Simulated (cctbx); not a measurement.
# Structure factors of Se: free atoms against the crystal

Se in the trigonal space group P3₁21, a = 4.460 Å and c = 5.064 Å. Static structure factors of the conventional cell, from a PBE density from GPAW (a 450 eV cutoff and 5 × 5 × 4 k-points), are set against those of free spherical atoms at the same places. The geometry is the one relaxed with PBE. The right panel gives the relative changes of the structure factors for X-rays and for electrons, without the weakest reflections.

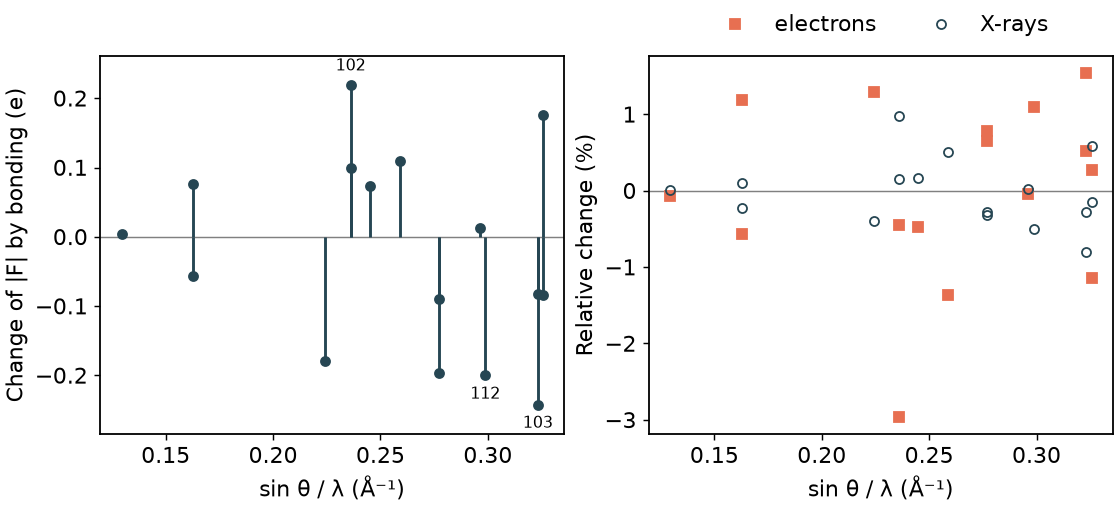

Among the reflections shown the largest change is on 103: |F| goes from 30.39 to 30.14 e, a change of −0.8 %. Electrons feel the nuclei and the electrons together, and at low angles the two nearly cancel, so the same change of density weighs more: for electrons the structure factor of 102 changes by −3.0 %, for X-rays by 1.0 %.

Unless a measurement is named, the values are calculated.

Measured cost of this study's runs, whether or not they are used above (Se), on shared hosts:

| program | run | level | atoms | k-mesh | cutoff | hardware | wall time |
| --- | --- | --- | --- | --- | --- | --- | --- |
| GPAW | SCF and density | PBE | 3 | 5×5×4 | 450 eV | 8 MPI ranks of Arm Neoverse V2 | 4.9 s |
| cctbx | structure factors | – | – | – | – | 1 thread of Arm Neoverse V2 | 0.26 s |

Each time is that of one step. Some steps read the files of earlier runs, which need not all be listed here.
